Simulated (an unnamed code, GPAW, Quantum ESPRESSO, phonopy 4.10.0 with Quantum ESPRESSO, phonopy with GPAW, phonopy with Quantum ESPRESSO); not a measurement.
**Ag3IO (Pm-3m): frozen phonons in the unit cell**

Aim: the zone-centre modes of Ag3IO (Pm-3m) from the forces on displaced atoms, in more than one program.

Program: Quantum ESPRESSO 7.5. Level of theory: DFT LDA, scalar-relativistic, plane waves, JTH PAW pseudopotentials (first level). Results are calculated unless marked as measured.

The structure was built from a prototype and need not be the compound's stable phase.

**1. The starting structure**

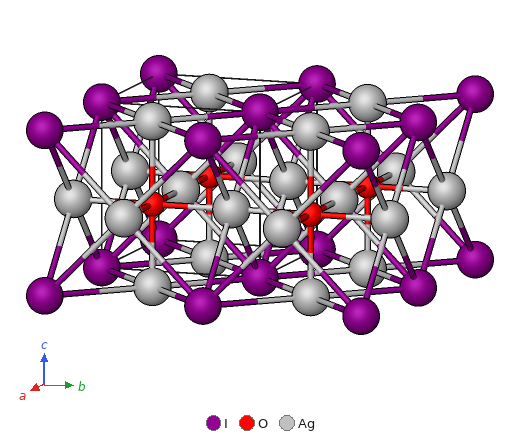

The starting structure, seen slightly off an axis (iodine purple, oxygen red, silver light grey). 2×2×1 cells are drawn. Some periodic images of atoms are drawn too.

**2. A probe with smearing**

A cheap run with smearing and empty bands tells whether the crystal has a gap, which sets the smearing width and the k meshes later on.

This step: DFT LDA, scalar-relativistic, plane waves, PAW; PAW set soft_1 (unnamed code).

File input.yaml:

```yaml
crystal:
  lattice:
    - [5.202, 0.0, 0.0]
    - [0.0, 5.202, 0.0]
    - [0.0, 0.0, 5.202]
  atoms:
    - { symbol: I, position: [0.0, 0.0, 0.0] }
    - { symbol: O, position: [0.5, 0.5, 0.5] }
    - { symbol: Ag, position: [0.5, 0.5, 0.0] }
    - { symbol: Ag, position: [0.5, 0.0, 0.5] }
    - { symbol: Ag, position: [0.0, 0.5, 0.5] }
kpoints:
  mp_grid: { grid: [4, 4, 4] }
hamiltonian:
  xc: lda
  pseudopotentials: { kind: paw, paw: { folder: soft_1 }, xc_functional: pbe }
scf:
  occupations: { method: gaussian, width: 0.1 }
output:
  forces: true
  stress: true
  eigenvalues: true
```

The run is started by

```
> dft run input.yaml --threads 4 --pin off --max-ram 9216MiB --backend cpu --events-out ev --progress --plain --runs-dir out
```

Numbers of over 12 decimals in the logs are rounded to 6 here.

What it wrote:

```text
Engine: dft, aarch64-unknown-linux-gnu
Pseudopotentials: kind: paw
Pseudopotential: I, paw, valence charge 17, recommended cutoff 420 eV (normal), soft_1/I.paw
Pseudopotential: O, paw, valence charge 6, recommended cutoff 420 eV (normal), soft_1/O.paw
Pseudopotential: Ag, paw, valence charge 19, recommended cutoff 420 eV (normal), soft_1/Ag.paw
Functional definition: SPW92
  exchange = slater_x
  correlation = pw_c
Crystal: 5 atoms, lattice volume = 140.770 Å³
Basis set: ecut = 420 eV, 2777 PW (Γ)
Bands: 48, of which v1, the nominal top of the filled ones, is band 40 counted from 1 (39 counted from 0)
Symmetry: 48 space group operations
Space group: Pm-3m (ITA 221), of the structure as read, at distance tolerance 5.2e-5 Å
k-points: 10 of 64
Non-local potential: I, projectors of the file, l = 0: 2, l = 1: 2, l = 2: 2, l = 3: 1
Non-local potential: O, projectors of the file, l = 0: 2, l = 1: 2, l = 2: 1
[...]
--- Forces (eV/Å), atoms counted from 1 ---
  atom   1  I      0.00000000    -0.00000000    -0.00000000
  atom   2  O      0.00000000    -0.00000000     0.00000000
  atom   3  Ag     0.00000000     0.00000000     0.00000000
  atom   4  Ag     0.00000000    -0.00000000     0.00000000
  atom   5  Ag     0.00000000     0.00000000     0.00000000
  max |Σ_I F_I| component: 3.36e-28 eV/Å
--- Stress (GPa, compression-positive) ---
      -12.557155       0.000000       0.000000
        0.000000     -12.557155       0.000000
        0.000000       0.000000     -12.557155
  P = ⅓ Tr σ = -12.5572 GPa (-125.572 kbar)
--- Band table (eV; the first three rows and the last of 10) ---
  k-point 0: bands = [... 36 lower, 3.9507, 4.6635, 4.6635, 4.6635, 4.9954, 8.6729, 8.6729, 12.1360, ... 2 higher]
  k-point 1: bands = [... 36 lower, 4.3851, 4.3851, 4.7939, 4.7939, 6.4396, 8.8564, 8.8916, 11.5891, ... 2 higher]
  k-point 2: bands = [... 36 lower, 4.7119, 4.7119, 4.8711, 4.8711, 7.9066, 8.1832, 9.2899, 10.6599, ... 2 higher]
  k-point 9: bands = [... 36 lower, 3.8662, 5.2537, 5.2537, 5.2537, 8.8861, 8.8861, 8.8861, 10.5964, ... 2 higher]
[key lines of the parts left out:]
SCF converged after 10 iterations
Free energy (F): -30279.904058 eV
Fermi energy:    5.798752 eV
```

The job ended after 1.6 s (4 threads of Arm Neoverse V1, shared host; peak memory 0.48 GiB; 5.3 s of CPU time).

Numbers from this step:

| Quantity | Value |
| --- | --- |
| pressure | -12.56 GPa |
| volume per atom | 28.15 Å³ |
| gap on the k-mesh | 0 eV |

No gap opens on this mesh, so smearing is kept; the start stands at -13 GPa.

**3. The level's own cell, Quantum ESPRESSO LDA**

A level has its own equilibrium cell, which is sought here; levels that aren't relaxed below take the first one's cell. Plane waves with JTH PAW potentials: the basis doesn't move with the atoms and converges with the cutoff.

This step: DFT LDA, scalar-relativistic, plane waves, JTH PAW pseudopotentials (Quantum ESPRESSO 7.5).

File relax.py:

```python
import os
import numpy as np
from ase.io import read, write
from ase.calculators.espresso import Espresso, EspressoProfile
from ase.constraints import FixSymmetry
from ase.optimize import BFGS
from ase.filters import FrechetCellFilter

def calculator(label):
    return Espresso(profile=EspressoProfile(command='mpirun -n 4 pw.x -nk 4', pseudo_dir=os.path.abspath('pseudo')), directory=label,
                    pseudopotentials={'I': 'I.upf', 'O': 'O.upf', 'Ag': 'Ag.upf'}, kpts=(8, 8, 8),
                    input_data=dict(ecutwfc=68.0, ecutrho=340.0, occupations='smearing', smearing='fd', degauss=0.00735, conv_thr=1e-10,
                                    mixing_beta=0.7, electron_maxstep=200, tprnfor=True, tstress=True, disk_io='none'))

atoms = read('POSCAR')
atoms.set_constraint(FixSymmetry(atoms, symprec=1e-3))
atoms.calc = calculator('relax')
opt = BFGS(FrechetCellFilter(atoms), trajectory='relax.traj')
if not opt.run(fmax=0.002, steps=80):
    raise RuntimeError('relaxation not converged')
print('cell', atoms.cell.cellpar().round(4), 'volume per atom', round(atoms.get_volume() / len(atoms), 4))
```

File POSCAR:

```
I  O  Ag
 1.0000000000000000
     5.2020000000000000    0.0000000000000000    0.0000000000000000
     0.0000000000000000    5.2020000000000000    0.0000000000000000
     0.0000000000000000    0.0000000000000000    5.2020000000000000
 I   O   Ag 
   1   1   3
Direct
  0.0000000000000000  0.0000000000000000  0.0000000000000000
  0.5000000000000000  0.5000000000000000  0.5000000000000000
  0.5000000000000000  0.5000000000000000  0.0000000000000000
  0.5000000000000000  0.0000000000000000  0.5000000000000000
  0.0000000000000000  0.5000000000000000  0.5000000000000000
```

The run is started by

```
> python relax.py
```

What it wrote:

```text
[clock times left out]
Step          Energy          fmax
BFGS:    0   -19649.038420        2.215954
BFGS:    1   -19649.246554        2.190139
BFGS:    2   -19650.483422        1.924303
BFGS:    3   -19651.496197        1.430972
BFGS:    4   -19652.123966        0.624882
BFGS:    5   -19652.209002        0.282083
BFGS:    6   -19652.228559        0.030439
BFGS:    7   -19652.228632        0.001225
cell [ 4.4835  4.4835  4.4835 90.     90.     90.    ] volume per atom 18.0255
```

Step by step:

| step | energy less that of the first step (eV) | volume (Å³) |
| --- | --- | --- |
| 1 | 0.0000 | 140.77 |
| 2 | -0.2081 | 138.12 |
| 3 | -1.4450 | 122.50 |
| 4 | -2.4578 | 108.65 |
| 5 | -3.0855 | 96.36 |
| 6 | -3.1706 | 87.80 |
| 7 | -3.1901 | 90.38 |
| 8 | -3.1902 | 90.13 |

| cell as run | before | after | change |
| --- | --- | --- | --- |
| a (Å) | 5.202 | 4.484 | -13.8 % |
| b (Å) | 5.202 | 4.484 | -13.8 % |
| c (Å) | 5.202 | 4.484 | -13.8 % |
| volume (Å³/atom) | 28.15 | 18.03 | -36.0 % |

Final coordinates:

```
I O Ag
1.0
     4.48352    0.00000    0.00000
     0.00000    4.48352    0.00000
     0.00000    0.00000    4.48352
I O Ag
1 1 3
Direct
  0.00000 0.00000 0.00000
  0.50000 0.50000 0.50000
  0.50000 0.50000 0.00000
  0.50000 0.00000 0.50000
  0.00000 0.50000 0.50000
```

Numbers from this step:

```yaml
volume_per_atom: 18.03 Å³
```

The cutoff is raised for this step, since the stress converges more slowly than the forces and a low one would shrink the cell.

**4. Displaced cells, Quantum ESPRESSO LDA (own cell)**

At the zone centre all cells move alike, so single atoms of the unit cell are moved, by 0.01 Å along the few directions that symmetry leaves unlike.

File forces.py:

```python
import os
import numpy as np
from ase.io import read, write
from ase.calculators.espresso import Espresso, EspressoProfile
from glob import glob

def calculator(label):
    return Espresso(profile=EspressoProfile(command='mpirun -n 4 pw.x -nk 4', pseudo_dir=os.path.abspath('pseudo')), directory=label,
                    pseudopotentials={'I': 'I.upf', 'O': 'O.upf', 'Ag': 'Ag.upf'}, kpts=(8, 8, 8),
                    input_data=dict(ecutwfc=50.0, ecutrho=250.0, occupations='smearing', smearing='fd', degauss=0.00735, conv_thr=1e-10,
                                    mixing_beta=0.7, electron_maxstep=200, tprnfor=True, tstress=False, disk_io='none'))

forces = []
for name in sorted(glob('POSCAR-*')):
    atoms = read(name, format='vasp')
    atoms.calc = calculator(name.replace('POSCAR', 'disp'))
    forces.append(atoms.get_forces())
    print(name, 'energy', round(atoms.get_potential_energy(), 6), 'eV  largest force', round(float(abs(forces[-1]).max()), 5), 'eV/A', flush=True)
np.save('forces.npy', np.array(forces))
```

File POSCAR:

```
I  O  Ag
 1.0000000000000000
     4.4835206999999979    0.0000000000000000    0.0000000000000000
     0.0000000000000000    4.4835206999999979    0.0000000000000000
     0.0000000000000000    0.0000000000000000    4.4835206999999979
 I   O   Ag 
   1   1   3
Direct
  0.0000000000000000  0.0000000000000000  0.0000000000000000
  0.5000000000000000  0.5000000000000000  0.5000000000000000
  0.5000000000000000  0.5000000000000000  0.0000000000000000
  0.5000000000000000  0.0000000000000000  0.5000000000000000
  0.0000000000000000  0.5000000000000000  0.5000000000000000
```

File displace.py:

```python
import phonopy
from phonopy.interface.calculator import read_crystal_structure, write_supercells_with_displacements

cell, info = read_crystal_structure('POSCAR', interface_mode='vasp')
ph = phonopy.Phonopy(cell, supercell_matrix=[1, 1, 1], primitive_matrix='P')
ph.generate_displacements(distance=0.01)
write_supercells_with_displacements('vasp', ph.supercell, ph.supercells_with_displacements)
ph.save('phonopy_disp.yaml')
print(len(ph.supercells_with_displacements), 'displaced supercells of', len(ph.supercell), 'atoms')
```

The run is started by

```
> python displace.py
> python forces.py
```

What it wrote:

```text
POSCAR-001 energy -19652.19773 eV  largest force 0.01445 eV/A
POSCAR-002 energy -19652.197491 eV  largest force 0.0777 eV/A
POSCAR-003 energy -19652.197602 eV  largest force 0.05492 eV/A
```

The largest force components lie between 0.014 and 0.078 eV/Å. The forces are taken at 50 Ry, well under the cutoff of the relaxation, so they carry a larger basis error.

**5. Force constants by phonopy, Quantum ESPRESSO LDA (own cell)**

Forces over shifts give the constants, symmetry fills in the rest, and the drift of the forces is removed so that the acoustic modes vanish at Γ.

File phonons.py:

```python
import numpy as np
import phonopy

ph = phonopy.load('phonopy_disp.yaml', produce_fc=False, is_nac=False)
f = np.load('forces.npy')
ph.forces = f - f.mean(axis=1, keepdims=True)
ph.produce_force_constants()
ph.symmetrize_force_constants()
ph.run_qpoints([[0, 0, 0]])
print('THz', np.round(ph.qpoints.frequencies[0], 3))
ph.set_irreps([0, 0, 0], degeneracy_tolerance=0.05)
ph.show_irreps()
```

The run is started by

```
> python phonons.py
```

What it wrote:

```text
THz [-2.24  -2.24  -2.24  -0.306 -0.306 -0.306 -0.    -0.     0.     1.989
  1.989  1.989 10.831 10.831 10.831]

-------------------------------
  Irreducible representations
-------------------------------
q-point: [0. 0. 0.]
Point group: m-3m
Point group at q-point: m-3m

Original rotation matrices:

     1         2         3         4         5         6
 --------  --------  --------  --------  --------  --------
  1  0  0  -1  0  0   0 -1  0   0  1  0  -1  0  0   1  0  0
  0  1  0   0 -1  0   1  0  0  -1  0  0   0 -1  0   0  1  0
  0  0  1   0  0 -1   0  0  1   0  0 -1   0  0  1   0  0 -1

     7         8         9        10        11        12
 --------  --------  --------  --------  --------  --------
  0  1  0   0 -1  0   1  0  0  -1  0  0   0 -1  0   0  1  0
 -1  0  0   1  0  0   0 -1  0   0  1  0  -1  0  0   1  0  0
  0  0  1   0  0 -1   0  0 -1   0  0  1   0  0 -1   0  0  1

    13        14        15        16        17        18
 --------  --------  --------  --------  --------  --------
 -1  0  0   1  0  0   0  1  0   0 -1  0   0  0  1   0  0 -1
  0  1  0   0 -1  0   1  0  0  -1  0  0   1  0  0  -1  0  0
  0  0 -1   0  0  1   0  0 -1   0  0  1   0  1  0   0 -1  0

    19        20        21        22        23        24
 --------  --------  --------  --------  --------  --------
  0  0  1   0  0 -1   0  0  1   0  0 -1   0  0  1   0  0 -1
  0 -1  0   0  1  0  -1  0  0   1  0  0   0  1  0   0 -1  0
  1  0  0  -1  0  0   0 -1  0   0  1  0  -1  0  0   1  0  0

    25        26        27        28        29        30
 --------  --------  --------  --------  --------  --------
  0  0 -1   0  0  1   0  0 -1   0  0  1   0  0 -1   0  0  1
  1  0  0  -1  0  0   0 -1  0   0  1  0  -1  0  0   1  0  0
  0 -1  0   0  1  0  -1  0  0   1  0  0   0  1  0   0 -1  0

    31        32        33        34        35        36
 --------  --------  --------  --------  --------  --------
  0  0 -1   0  0  1   0  1  0   0 -1  0   1  0  0  -1  0  0
[...]
37        38        39        40        41        42
 --------  --------  --------  --------  --------  --------
[...]
43        44        45        46        47        48
 --------  --------  --------  --------  --------  --------
[...]
Transformation matrix:

 1.000  0.000  0.000
 0.000  1.000  0.000
 0.000  0.000  1.000

Rotation matrices after transformation matrix:

     E         i        C4        S4       C4^2       sgh
 --------  --------  --------  --------  --------  --------
[...]
C4        S4       C4^2       sgh       C2        sgd
 --------  --------  --------  --------  --------  --------
[...]
C4^2       sgh       C2        sgd       C3        S6
 --------  --------  --------  --------  --------  --------
[...]
C2        sgd       C3        S6        C4        S4
 --------  --------  --------  --------  --------  --------
[...]
C3        S6        C2        sgd       C3        S6
 --------  --------  --------  --------  --------  --------
[...]
C4        S4        C3        S6        C4        S4
 --------  --------  --------  --------  --------  --------
[...]
0  1  0   0 -1  0   0  0  1   0  0 -1   0  0  1   0  0 -1
  1  0  0  -1  0  0   1  0  0  -1  0  0   0 -1  0   0  1  0

    C3        S6        C2        sgd       C3        S6
 --------  --------  --------  --------  --------  --------
  0 -1  0   0  1  0  -1  0  0   1  0  0   0 -1  0   0  1  0
  0  0  1   0  0 -1   0  0  1   0  0 -1   0  0 -1   0  0  1
 -1  0  0   1  0  0   0  1  0   0 -1  0   1  0  0  -1  0  0

    C2        sgd       C3        S6        C4        S4
 --------  --------  --------  --------  --------  --------
 -1  0  0   1  0  0   0  1  0   0 -1  0   1  0  0  -1  0  0
  0  0 -1   0  0  1   0  0 -1   0  0  1   0  0 -1   0  0  1
  0 -1  0   0  1  0  -1  0  0   1  0  0   0  1  0   0 -1  0

Character table:

  1 (  -2.240): T1u
    ( 3,   0.0) ( 3, 180.0) ( 1,   0.0) ( 1, 180.0) ( 1, 180.0) ( 1,   0.0)
    ( 1,   0.0) ( 1, 180.0) ( 1, 180.0) ( 1,   0.0) ( 1, 180.0) ( 1,   0.0)
    ( 1, 180.0) ( 1,   0.0) ( 1, 180.0) ( 1,   0.0) ( 0,   0.0) ( 0,   0.0)
    ( 1, 180.0) ( 1,   0.0) ( 0,   0.0) ( 0,   0.0) ( 1,   0.0) ( 1, 180.0)
    ( 0,   0.0) ( 0,   0.0) ( 1, 180.0) ( 1,   0.0) ( 0,   0.0) ( 0,   0.0)
    ( 1,   0.0) ( 1, 180.0) ( 0,   0.0) ( 0,   0.0) ( 1,   0.0) ( 1, 180.0)
    ( 0,   0.0) ( 0,   0.0) ( 1, 180.0) ( 1,   0.0) ( 0,   0.0) ( 0,   0.0)
    ( 1, 180.0) ( 1,   0.0) ( 0,   0.0) ( 0,   0.0) ( 1,   0.0) ( 1, 180.0)

  4 (  -0.306): T2u
    ( 3,   0.0) ( 3, 180.0) ( 1, 180.0) ( 1,   0.0) ( 1, 180.0) ( 1,   0.0)
    ( 1, 180.0) ( 1,   0.0) ( 1, 180.0) ( 1,   0.0) ( 1,   0.0) ( 1, 180.0)
    ( 1, 180.0) ( 1,   0.0) ( 1,   0.0) ( 1, 180.0) ( 0,   0.0) ( 0,   0.0)
    ( 1,   0.0) ( 1, 180.0) ( 0,   0.0) ( 0,   0.0) ( 1, 180.0) ( 1,   0.0)
    ( 0,   0.0) ( 0,   0.0) ( 1,   0.0) ( 1, 180.0) ( 0,   0.0) ( 0,   0.0)
    ( 1, 180.0) ( 1,   0.0) ( 0,   0.0) ( 0,   0.0) ( 1, 180.0) ( 1,   0.0)
    ( 0,   0.0) ( 0,   0.0) ( 1,   0.0) ( 1, 180.0) ( 0,   0.0) ( 0,   0.0)
    ( 1,   0.0) ( 1, 180.0) ( 0,   0.0) ( 0,   0.0) ( 1, 180.0) ( 1,   0.0)

  7 (  -0.000): T1u
[...]
10 (   1.989): T1u
[...]
13 (  10.831): T1u
    ( 3,   0.0) ( 3, 180.0) ( 1,   0.0) ( 1, 180.0) ( 1, 180.0) ( 1,   0.0)
    ( 1,   0.0) ( 1, 180.0) ( 1, 180.0) ( 1,   0.0) ( 1, 180.0) ( 1,   0.0)
    ( 1, 180.0) ( 1,   0.0) ( 1, 180.0) ( 1,   0.0) ( 0,   0.0) ( 0,   0.0)
    ( 1, 180.0) ( 1,   0.0) ( 0,   0.0) ( 0,   0.0) ( 1,   0.0) ( 1, 180.0)
    ( 0,   0.0) ( 0,   0.0) ( 1, 180.0) ( 1,   0.0) ( 0,   0.0) ( 0,   0.0)
    ( 1,   0.0) ( 1, 180.0) ( 0,   0.0) ( 0,   0.0) ( 1,   0.0) ( 1, 180.0)
    ( 0,   0.0) ( 0,   0.0) ( 1, 180.0) ( 1,   0.0) ( 0,   0.0) ( 0,   0.0)
    ( 1, 180.0) ( 1,   0.0) ( 0,   0.0) ( 0,   0.0) ( 1,   0.0) ( 1, 180.0)
```

Worked out from the results:

```yaml
highest_optical_zone_centre_mode_no_lo_to_term: 361.3 cm⁻¹
lowest_optical_zone_centre_mode: -74.71 cm⁻¹
```

No LO-TO term; unit eigenvectors of the mass-weighted matrix. Modes at Γ, with each element's share of the kinetic energy (negative means imaginary):

| mode | frequency (cm⁻¹) | symmetry | I % | O % | Ag % |
| --- | --- | --- | --- | --- | --- |
| 1 | -74.7 | T1u | 5 | 15 | 80 |
| 2 | -74.7 | T1u | 5 | 15 | 80 |
| 3 | -74.7 | T1u | 5 | 15 | 80 |
| 4 | -10.2 | T2u | 0 | 0 | 100 |
| 5 | -10.2 | T2u | 0 | 0 | 100 |
| 6 | -10.2 | T2u | 0 | 0 | 100 |
| 7 | 0.0 | T1u | 27 | 3 | 69 |
| 8 | 0.0 | T1u | 27 | 3 | 69 |
| 9 | 0.0 | T1u | 27 | 3 | 69 |
| 10 | 66.4 | T1u | 68 | 0 | 32 |
| 11 | 66.4 | T1u | 68 | 0 | 32 |
| 12 | 66.4 | T1u | 68 | 0 | 32 |
| 13 | 361.3 | T1u | 0 | 81 | 18 |
| 14 | 361.3 | T1u | 0 | 81 | 18 |
| 15 | 361.3 | T1u | 0 | 81 | 18 |

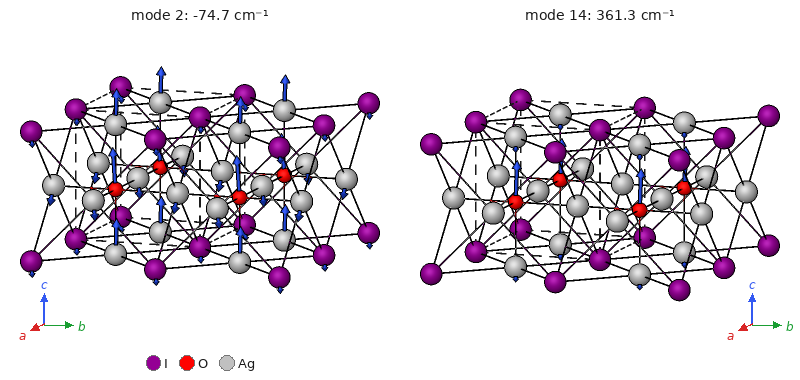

Displacement patterns of modes 2 and 14 at Γ; arrows are exaggerated. 2×2×1 cells are drawn. Some periodic images of atoms are drawn too.

The lowest optical mode at Γ is imaginary, 75i cm⁻¹.

**6. The level's own cell, GPAW LDA**

A level has its own equilibrium cell, which is sought here; levels that aren't relaxed below take the first one's cell. Plane waves don't move with the atoms and converge with the cutoff; the PAW setups add fixed atomic parts.

This step: DFT LDA, scalar-relativistic, plane waves, GPAW PAW setups (GPAW 26.7.0).

File relax.py:

```python
import os
import numpy as np
from ase.io import read, write
from gpaw import GPAW, PW, FermiDirac
from ase.constraints import FixSymmetry
from ase.optimize import BFGS
from ase.filters import FrechetCellFilter

def calculator(label):
    return GPAW(mode=PW(850), xc='LDA', kpts={'size': (8, 8, 8), 'gamma': True}, occupations=FermiDirac(0.1),
                convergence={'forces': 1e-4, 'density': 1e-7}, maxiter=200, txt=label + '.txt')

atoms = read('POSCAR')
atoms.set_constraint(FixSymmetry(atoms, symprec=1e-3))
atoms.calc = calculator('relax')
opt = BFGS(FrechetCellFilter(atoms), trajectory='relax.traj')
if not opt.run(fmax=0.002, steps=80):
    raise RuntimeError('relaxation not converged')
print('cell', atoms.cell.cellpar().round(4), 'volume per atom', round(atoms.get_volume() / len(atoms), 4))
```

POSCAR is that of step 4.

The run is started by

```
> mpirun -n 4 gpaw python relax.py
```

What it wrote:

```text
[clock times left out]
Step          Energy          fmax
BFGS:    0      -19.586142        0.035545
BFGS:    1      -19.586194        0.032368
BFGS:    2      -19.586474        0.000231
cell [ 4.4886  4.4886  4.4886 90.     90.     90.    ] volume per atom 18.0871
cell [ 4.4886  4.4886  4.4886 90.     90.     90.    ] volume per atom 18.0871
cell [ 4.4886  4.4886  4.4886 90.     90.     90.    ] volume per atom 18.0871
cell [ 4.4886  4.4886  4.4886 90.     90.     90.    ] volume per atom 18.0871
```

The steps of the relaxation:

| step | energy less that of the first step (eV) | volume (Å³) |
| --- | --- | --- |
| 1 | 0.0000 | 90.13 |
| 2 | -0.0001 | 90.16 |
| 3 | -0.0003 | 90.44 |

| conventional cell, symmetrised | before | after | change |
| --- | --- | --- | --- |
| a (Å) | 4.484 | 4.489 | +0.1 % |
| b (Å) | 4.484 | 4.489 | +0.1 % |
| c (Å) | 4.484 | 4.489 | +0.1 % |
| volume (Å³/atom) | 18.03 | 18.09 | +0.3 % |

The relaxed structure:

```xyz
5
Lattice="4.4886 0.0000 0.0000 0.0000 4.4886 0.0000 0.0000 0.0000 4.4886" Properties=species:S:1:pos:R:3 pbc="T T T"
I     0.0000    0.0000    0.0000
O     2.2443    2.2443    2.2443
Ag    2.2443    2.2443    0.0000
Ag    2.2443    0.0000    2.2443
Ag    0.0000    2.2443    2.2443
```

Worked out from the results:

| Item | Value |
| --- | --- |
| volume per atom | 18.09 Å³ |

Its volume is 0.3 % above that of the first level. The cutoff is raised for this step, since the stress converges more slowly than the forces and a low one would shrink the cell.

[end of part 1 of 2]

[Host names and launcher messages were left out of these logs when they were recorded.]

[Logs are printed without paths, hosts, clocks, repeated set-up lines and the standing remarks that a program may print on its own settings, such as how far it seeks lower states.]

[Hosts, paths, dates, database ids (printed as entryN), source tags and the programs' standing remarks are cut or masked in the printed files.]
